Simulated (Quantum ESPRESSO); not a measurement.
# The band structure of AlN

A single layer of AlN with a hexagonal cell, flat; a = 3.127 Å in the plane. The bands below were computed with PBE in Quantum ESPRESSO (a plane-wave cutoff of 980 eV). Dots are the computed points. Zero is the top of the valence band.

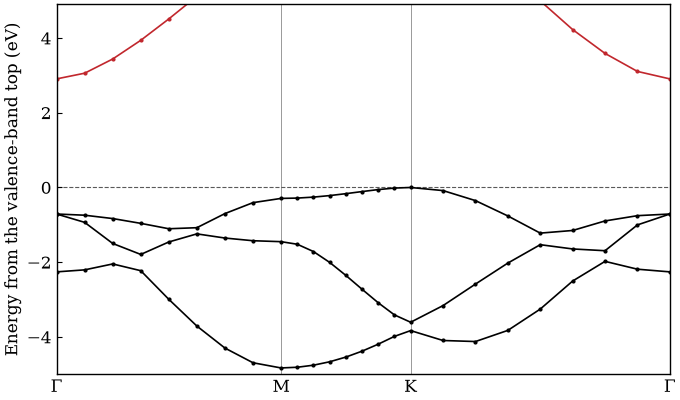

**Where on the path is the highest filled state?** At K.

**Where is the bottom of the conduction band?** At Γ.

**Is the gap on this path direct, and how large is it?** Indirect, 2.91 eV; the smallest vertical gap is 3.62 eV.

Gaps from PBE tend to fall short of measured ones, often by a third or more.

Wall times in the study that this comes from, which may hold more runs than are used here (Quantum ESPRESSO's pw.x, PBE, AlN, 2 atoms, cutoff 72 Ry), all on 4 MPI ranks of Arm Neoverse V1, shared host:

| run | k-mesh | wall time |
| --- | --- | --- |
| SCF | 12×12×1 | 7.8 s |
| bands at fixed density | – | 4.5 s |

Each time is that of one step. Some steps read the files of earlier runs, which need not all be listed here.

[This study's Quantum ESPRESSO runs used version 7.5.]
